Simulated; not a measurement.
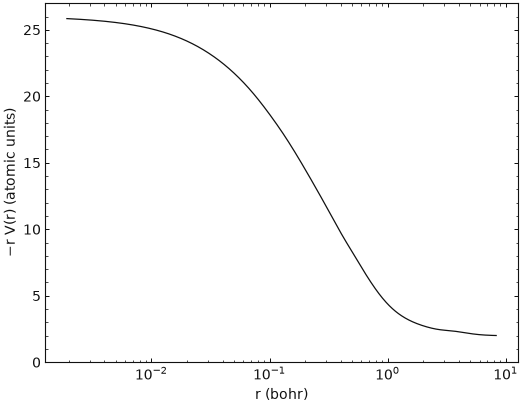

System: the Fe²⁺ ion, configuration [Ne] 3s2 3p5.75 3d6.25 (3p: 3 up, 2.75 down, 3d: 5 up, 1.25 down). All numbers are computed, not measured: scalar-relativistic Kohn-Sham, PBEsol, spin-polarised, spherical densities, finite nucleus (the in-house radial solver).

The plot shows the screened charge −r V(r) of the Kohn-Sham potential of spin up.

Q: Describe it and give its main numbers.

Answer: Close to the nucleus it reaches 25.8, near the nuclear charge 26; inside the finite nucleus, left of the plot, it would fall to zero. It falls through 14, midway between the nuclear and the ionic charge, at r = 0.22 bohr, and stands at 2.01 at the end of the plot (r = 8.3 bohr); the net charge is +2. The exact potential would level off one unit above the net charge.

The run behind this took 0.14 s on one thread (processor not recorded).
